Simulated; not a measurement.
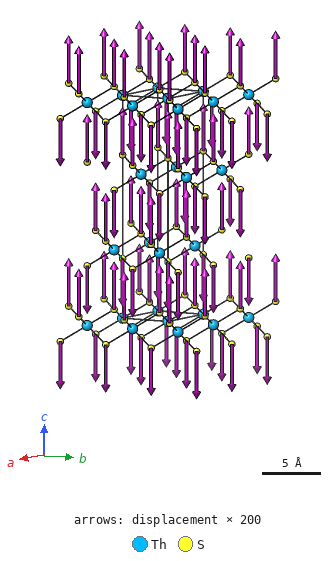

This is a relaxation of a crystal of ThS$_{2}$ (built on the CdCl2 type). The starting structure is drawn; purple arrows show the displacements (the part carried along by the change of the cell is left out), magnified 200 times.

The picture is a ball-and-stick view of the conventional cell (3 times the calculation's cell), repeated 2 × 2 × 1 with one cell outlined, seen from a free direction. Lengths and directions refer to the drawn axes.

Case: volume 33.812 Å^3/atom.

These are results of DFT PBEsol, scalar-relativistic, plane waves, PAW, not measurements. Settings: plane-wave cutoff 420 eV; k-point mesh 6 × 6 × 6; occupations gaussian; smearing width 0.05 eV; no spin polarisation; cell relaxed at fixed volume; force threshold 0.01 eV/Å; at most 40 steps.

> Which element moves most?

Sulfur: up to 0.022 Å, against 0.000 Å for thorium.

> What happened in the run?

The energy falls by 1.9 meV per atom in 2 accepted moves (4 points after the start). Largest force component: 0.15 eV/Å at the start, 0.0045 eV/Å at the end. The pressure goes from 0.81 to −0.29 GPa. The line search rejected the trial step at point 1 of the run, counted from 0. At 1 point the geometry stayed and the basis and grid were re-selected for the new cell (energy shift of less than 0.05 meV per atom at most each time). The largest moves relative to the cell, 0.022 Å, are those of S atoms. Th stays in place. The drawn cell changes at constant volume: a = b 4.184 → 4.207 Å (+0.6 %), c 20.072 → 19.851 Å (−1.1 %). Near-neighbour distances that change, for instance: S–Th 2.757 → 2.772 Å. The space group stays R-3m (No. 166).

The PBEsol fixed-volume relaxation behind this (3 atoms in its input) needed 7.8 s on 4 threads (processor not recorded). The program was a development build.
